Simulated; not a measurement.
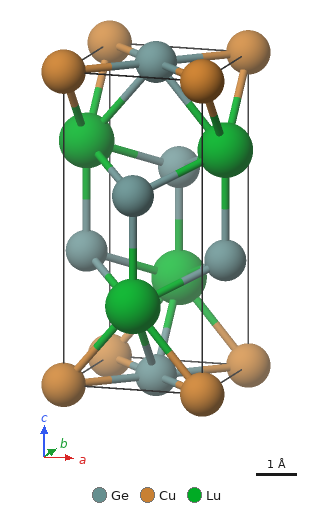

A crystal of Lu₂CuGe₃ (a generated structure, set up in P-4m2), before the relaxation. Style: ball-and-stick. Shown: the cell of the calculation, slightly off an axis.

The start is a swapped structure.

Level of theory: DFT, PAW plane waves, PBE.

Input file:
```yaml
crystal:
  lattice:
    - [3.712931, 0.0, 0.0]
    - [0.0, 3.712931, 0.0]
    - [0.0, 0.0, 8.137374]
  atoms:
    - { symbol: Ge, position: [0.5, 0.5, 0.0] }
    - { symbol: Cu, position: [0.0, 0.0, 0.0] }
    - { symbol: Lu, position: [0.0, 0.5, 0.734] }
    - { symbol: Lu, position: [0.5, 0.0, 0.266] }
    - { symbol: Ge, position: [0.0, 0.5, 0.382] }
    - { symbol: Ge, position: [0.5, 0.0, 0.618] }
  symmetry: { tolerance: 0.0003 }
kpoints:
  mp_grid: { grid: [9, 9, 4], shift: [0, 0, 0] }
magnetization:
  spin_polarized: false
scf:
  occupations: { method: fermi_dirac }
  lower_state_search: "off"
hamiltonian:
  pseudopotentials: { kind: paw }
  xc: pbe
basis:
  ecutwfc: 420
  fft_grid_basis: typed
relax:
  max_steps: 60
  f_tol: 0.03
output:
  forces: true
  stress: true
  eigenvalues: true
  bader: true
  populations: true
  elf: true
  write_potential: true
  volumetric_format: npy
  dos:
    e_range: [-12, 8]
    de: 0.05
    projected: { site_lists: { Cu: [Cu], Ge: [Ge], Lu: [Lu] } }
  write_density: true
checkpoint:
  read: saved_state
```

Command:
```bash
dft run input.yaml --threads 2 --pin off --max-ram 3584MiB --backend cpu --events-out ev --progress --plain --runs-dir out
```

> What does the optimiser find from here?

The largest moves, 0.29 Å, are those of Ge5 and Ge6. Ge6 goes along −c. Largest moves by element: Ge 0.29 Å, Lu 0.14 Å. Cu stays in place. The lattice vectors keep their values. Near-neighbour distances that change, for instance: Lu3–Ge6 2.790 → 2.961 Å, Lu3–Ge5 2.864 → 2.711 Å, Ge1–Lu3 2.852 → 2.750 Å, Cu2–Lu3 2.852 → 2.750 Å. Bond angles that change, for instance: Lu3–Ge6–Lu3 140.4° → 124.9°, Lu3–Ge6–Lu4 109.8° → 117.5°, Lu3–Ge6–Lu3 83.4° → 77.7°. The space group stays P-4m2 (No. 115). After 6 accepted moves (8 points after the start) the energy has fallen by 0.165 eV per cell of the calculation. The largest force component goes from 0.22 to 0.0048 eV/Å. The line search rejected the trial step at point 5 of the run, counted from 0. 1 step only repeated the SCF at the same geometry. Cost: 5.2 min on 2 threads of Arm Neoverse V2, on a shared host, peak memory 0.59 GiB.

Final geometry:

```
CELL_PARAMETERS angstrom
3.71293 0.00000 0.00000
0.00000 3.71293 0.00000
0.00000 0.00000 8.13737
ATOMIC_POSITIONS crystal
Ge 0.50000 0.50000 0.00000
Cu 0.00000 0.00000 0.00000
Lu 0.00000 0.50000 0.75066
Lu 0.50000 0.00000 0.24934
Ge 0.00000 0.50000 0.41747
Ge 0.50000 0.00000 0.58253
```

The end point in the same view:

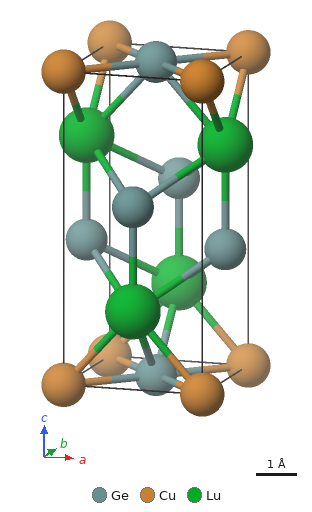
